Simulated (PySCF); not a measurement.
Geometry relaxation, with input and output: C2H3F3S

C2H3F3S, computed with PBE0/pcSseg-1 tight geometry optimisation and Hessian, gas phase (PySCF 2.14.0).

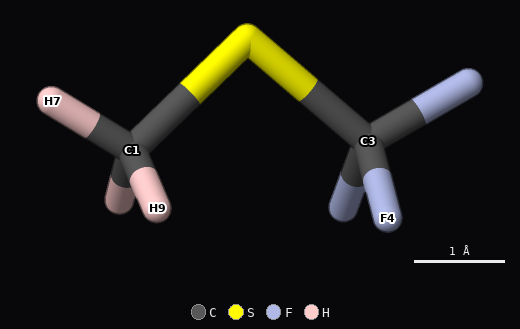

The starting structure (stick view, seen at a tilt; atoms are numbered from 1 in the order of the input). Bond lengths as drawn: C–F 1.33 to 1.34 Å, C–H 1.08 to 1.09 Å and C–S 1.82 Å.

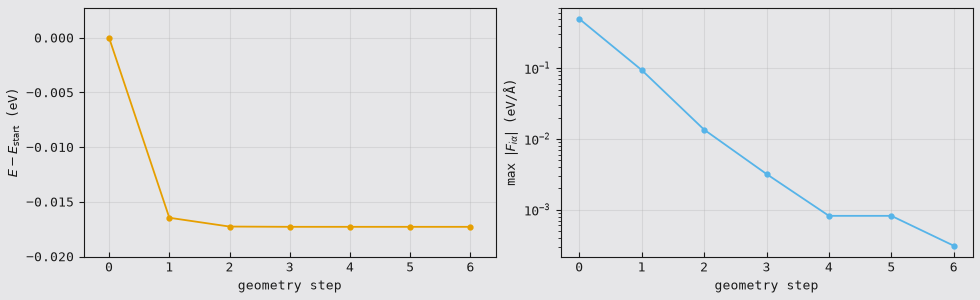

Progress of the relaxation, step by step (steps are counted from 0).

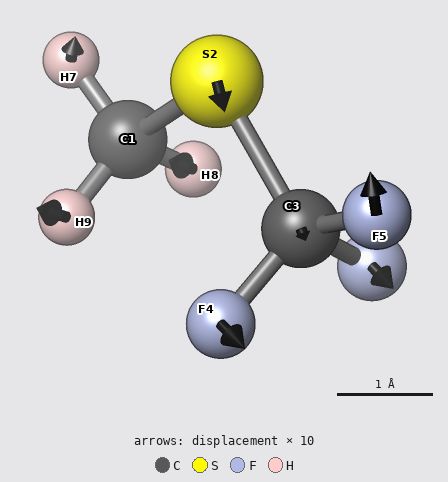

The starting structure with the displacements as black arrows, magnified 10 times (ball-and-stick view, seen at a tilt). The two geometries are laid on each other by the best rigid fit. The largest moves after the best rigid fit, 0.047 Å, are those of F5 and H9. By element the largest moves are F 0.047 Å, H 0.047 Å, S 0.034 Å, C 0.014 Å. Distances before and after: S2–C3 1.821 → 1.803 Å, C1–H7 1.085 → 1.093 Å, C1–S2 1.818 → 1.810 Å, C1–H8 1.086 → 1.093 Å. Among the angles that change: S2–C3–F5 110.9° → 108.5°. Over 6 geometry steps the energy falls by 0.017 eV. Largest force component: 0.5 eV/Å at the start, 0.00031 eV/Å at the end. (Atoms are counted from 1 in the order of the input.)

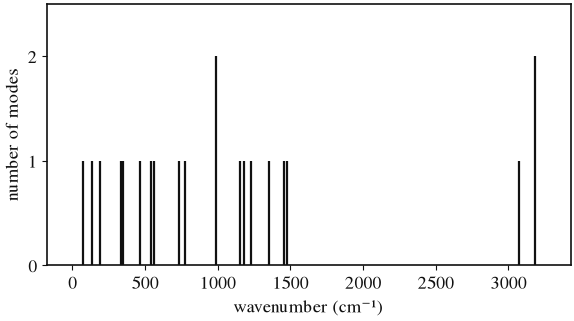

Harmonic vibrational wavenumbers from the force constants; neighbouring modes closer than 14 cm⁻¹ are counted in one stick. 21 modes from 72 to 3180 cm⁻¹, none imaginary.

The input and output of the run follow.

**Input**
```
{"job": {"xc": "PBE0", "basis": "pcSseg-1", "grid": 2, "temperatures": [250, 400], "kind": "geom"}, "charge": 0, "multiplicity": 1}
C     -2.278563    -0.248324     1.436623
S     -0.547663    -0.736247     1.699766
C     -0.087605    -0.858779    -0.057773
F     -0.836979    -1.756160    -0.706497
F      1.181520    -1.217886    -0.189940
F     -0.253008     0.303860    -0.697113
H     -2.707218    -0.131576     2.426123
H     -2.312082     0.695109     0.899929
H     -2.798257    -1.032219     0.893573
```

The first line tells a small driver script what to run in PySCF; the rest is the geometry in Å.

Launched with:
```bash
OMP_NUM_THREADS=1 python <driver script> task.json out
```

**Log**
```
step   0  E = -21093.6840457 eV  max force = 0.49852
step   1  E = -21093.7005030 eV  max force = 0.09427
step   2  E = -21093.7013085 eV  max force = 0.01355
step   3  E = -21093.7013321 eV  max force = 0.00320
step   4  E = -21093.7013330 eV  max force = 0.00082
step   5  E = -21093.7013330 eV  max force = 0.00082
step   6  E = -21093.7013330 eV  max force = 0.00031
harmonic wavenumbers (cm-1): 72.2 136.2 189.0 334.3 353.1 469.2 544.8 560.8 737.6 775.5 985.0 993.1 1152.9 1179.5 1227.3 1354.1 1458.9 1475.9 3073.0 3179.5 3180.4
```

**Trajectory as extended XYZ (Å, eV, eV/Å), 7 frames, from step=0 to step=6**
```
9
Properties=species:S:1:pos:R:3:forces:R:3 step=0 energy=-21093.68405
C    -2.2786   -0.2483    1.4366    0.4985  -0.1443  -0.0453
S    -0.5477   -0.7362    1.6998    0.1757  -0.0502  -0.2929
C    -0.0876   -0.8588   -0.0578   -0.2274   0.0649   0.1859
F    -0.8370   -1.7562   -0.7065   -0.0731  -0.0963  -0.0611
F     1.1815   -1.2179   -0.1899    0.1262  -0.0369   0.2162
F    -0.2530    0.3039   -0.6971   -0.0145   0.1212  -0.0582
H    -2.7072   -0.1316    2.4261   -0.1529   0.0435   0.2179
H    -2.3121    0.6951    0.8999   -0.1269   0.1946  -0.0811
H    -2.7983   -1.0322    0.8936   -0.2056  -0.0963  -0.0814
9
Properties=species:S:1:pos:R:3:forces:R:3 step=1 energy=-21093.70050
C    -2.2761   -0.2480    1.4453   -0.0401   0.0091  -0.0222
S    -0.5476   -0.7399    1.6632   -0.0637   0.0194   0.0225
C    -0.0896   -0.8594   -0.0733    0.0943  -0.0310  -0.0630
F    -0.8093   -1.7689   -0.7448    0.0375   0.0452   0.0497
F     1.1939   -1.2170   -0.1351   -0.0815   0.0220  -0.0540
F    -0.2336    0.2970   -0.7347    0.0077  -0.0518   0.0469
H    -2.6903   -0.1365    2.4517    0.0214  -0.0070  -0.0355
H    -2.3485    0.7096    0.9215    0.0069  -0.0261   0.0266
H    -2.8388   -1.0191    0.9110    0.0174   0.0202   0.0290
9
Properties=species:S:1:pos:R:3:forces:R:3 step=2 energy=-21093.70131
C    -2.2765   -0.2493    1.4424   -0.0135   0.0006   0.0008
S    -0.5486   -0.7387    1.6666    0.0057  -0.0028   0.0092
C    -0.0862   -0.8592   -0.0713   -0.0133   0.0073   0.0053
F    -0.8135   -1.7636   -0.7385   -0.0028  -0.0045  -0.0107
F     1.1926   -1.2200   -0.1461    0.0100  -0.0022   0.0049
F    -0.2309    0.2998   -0.7257    0.0001   0.0019  -0.0086
H    -2.6898   -0.1332    2.4478    0.0070  -0.0014  -0.0102
H    -2.3484    0.7055    0.9155    0.0014  -0.0038   0.0043
H    -2.8385   -1.0236    0.9139    0.0054   0.0051   0.0049
9
Properties=species:S:1:pos:R:3:forces:R:3 step=3 energy=-21093.70133
C    -2.2769   -0.2486    1.4427    0.0032  -0.0015   0.0008
S    -0.5494   -0.7401    1.6664    0.0002   0.0007  -0.0028
C    -0.0867   -0.8598   -0.0717   -0.0002  -0.0026   0.0002
F    -0.8109   -1.7663   -0.7398    0.0006   0.0008   0.0011
F     1.1934   -1.2177   -0.1446   -0.0009  -0.0002   0.0007
F    -0.2332    0.2982   -0.7274   -0.0005   0.0025   0.0003
H    -2.6897   -0.1340    2.4482   -0.0001  -0.0006   0.0003
H    -2.3475    0.7073    0.9180   -0.0005   0.0012  -0.0004
H    -2.8391   -1.0213    0.9128   -0.0018  -0.0004  -0.0002
9
Properties=species:S:1:pos:R:3:forces:R:3 step=4 energy=-21093.70133
C    -2.2769   -0.2488    1.4427    0.0002  -0.0001   0.0000
S    -0.5493   -0.7397    1.6662   -0.0004  -0.0004  -0.0001
C    -0.0866   -0.8596   -0.0718    0.0006   0.0008  -0.0002
F    -0.8113   -1.7655   -0.7399   -0.0003   0.0000  -0.0002
F     1.1933   -1.2184   -0.1444   -0.0005   0.0003  -0.0006
F    -0.2323    0.2987   -0.7274    0.0001  -0.0005   0.0004
H    -2.6894   -0.1338    2.4482    0.0001  -0.0002   0.0002
H    -2.3480    0.7068    0.9175   -0.0001   0.0000   0.0004
H    -2.8394   -1.0219    0.9135    0.0001   0.0000   0.0001
9
Properties=species:S:1:pos:R:3:forces:R:3 step=5 energy=-21093.70133
C    -2.2769   -0.2488    1.4427    0.0002  -0.0001   0.0000
S    -0.5493   -0.7397    1.6662   -0.0004  -0.0004  -0.0001
C    -0.0866   -0.8596   -0.0718    0.0006   0.0008  -0.0002
F    -0.8113   -1.7655   -0.7399   -0.0003   0.0000  -0.0002
F     1.1933   -1.2184   -0.1444   -0.0005   0.0003  -0.0006
F    -0.2323    0.2987   -0.7274    0.0001  -0.0005   0.0004
H    -2.6894   -0.1338    2.4482    0.0001  -0.0002   0.0002
H    -2.3480    0.7068    0.9175   -0.0001   0.0000   0.0004
H    -2.8394   -1.0219    0.9135    0.0001   0.0000   0.0001
9
Properties=species:S:1:pos:R:3:forces:R:3 step=6 energy=-21093.70133
C    -2.2769   -0.2488    1.4427    0.0001  -0.0001   0.0001
S    -0.5493   -0.7399    1.6662    0.0001  -0.0002  -0.0001
C    -0.0866   -0.8596   -0.0718   -0.0001   0.0001  -0.0001
F    -0.8112   -1.7657   -0.7400   -0.0001   0.0002  -0.0002
F     1.1933   -1.2182   -0.1444   -0.0001   0.0001  -0.0003
F    -0.2325    0.2986   -0.7273   -0.0001   0.0002   0.0001
H    -2.6894   -0.1337    2.4482    0.0001  -0.0003   0.0002
H    -2.3479    0.7069    0.9175    0.0001   0.0000   0.0003
H    -2.8395   -1.0218    0.9135    0.0000   0.0000   0.0000
```

**Key numbers**

```tsv
quantity	value
outcome	converged
wavenumbers, lowest and highest	72 and 3180 cm⁻¹
hardware	1 CPU thread, shared host
wall time	6.5 min
peak memory	0.65 GiB
```

Hardware: one thread of AMD EPYC 7B13. The machine was shared with other jobs.
